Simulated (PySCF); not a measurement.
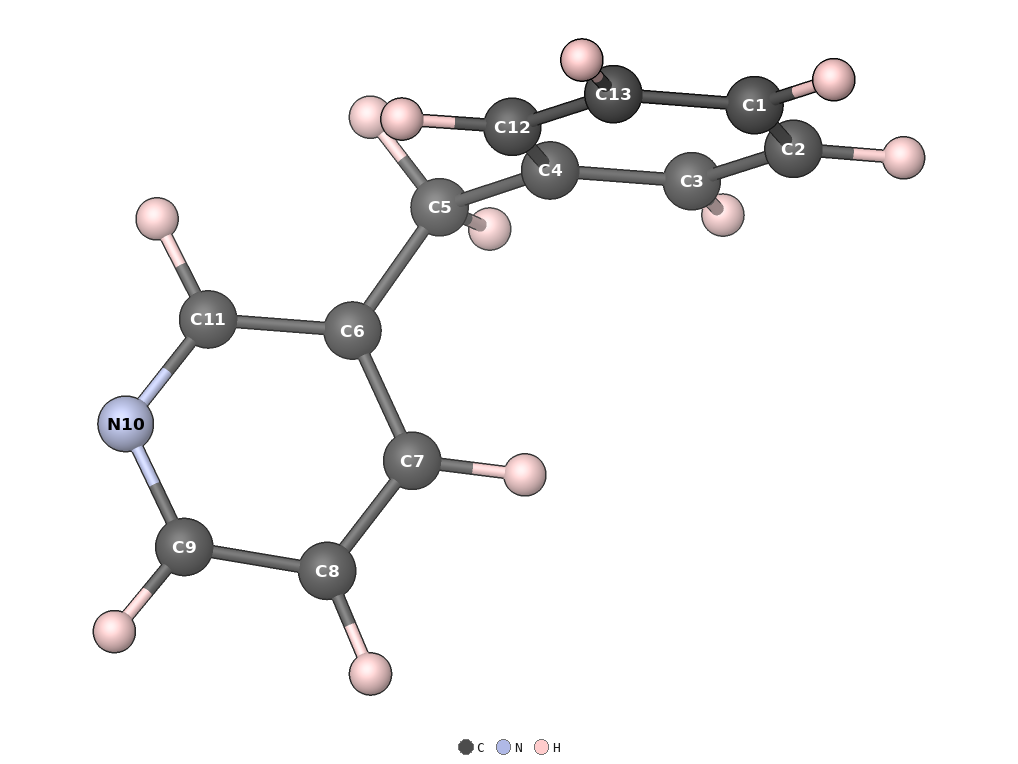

Distant atoms are faded towards the background colour. The geometry was computed by an optimisation with PBE0-D3(BJ)/def2-SVP. No frequency run is at hand to confirm it as a minimum.

How is the 6-membered ring C1–C2–C3–C4–C12–C13 puckered?

Answer. It is planar. The Cremer–Pople amplitude Q is 0.00 Å.

Give the torsion angles round the ring, beginning with the bond from its second to its third atom.

Answer. 0°, 0°, 0°, 0°, 0°, 0°.

The PBE0-D3(BJ)/def2-SVP geometry optimisation behind this took 4.8 min (wall time) on 2 threads of Intel Xeon Platinum 8259CL. Shared host.
